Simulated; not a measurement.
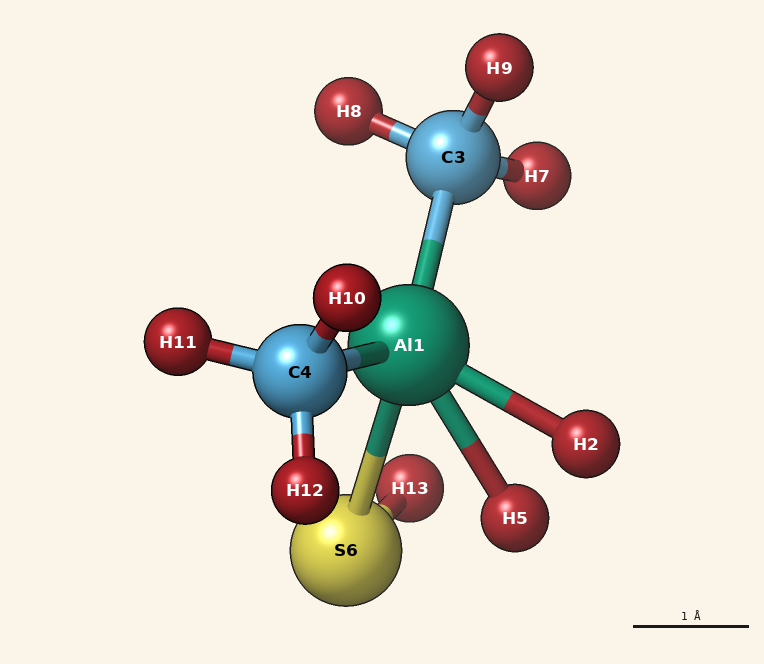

Simulated data, not a measurement (program: the program).

The view is orthographic, and the bar gives the scale. Geometry: start.

Reconstruct the coordinates (Å) as seen: x to the right, y up, z towards the viewer, origin at the mean of the atomic positions.

```xyz
13
C2H9AlS
Al   0.05  -0.08   0.08
H    1.60  -0.95   0.27
C    0.44   1.56  -0.91
C   -0.90  -0.32   1.77
H    0.98  -1.60  -0.43
S   -0.50  -1.88  -1.34
H    1.18   1.40  -1.72
H   -0.47   1.96  -1.37
H    0.85   2.34  -0.25
H   -0.49   0.33   2.56
H   -1.96  -0.06   1.66
H   -0.85  -1.36   2.13
H    0.06  -1.34  -2.45
```

Cost: the PBE0-D4/def2-SVP run behind this (13 atoms in its input) took 80 s (wall time) on 4 threads of Arm Neoverse V1. The host was shared, and the program was a development build.
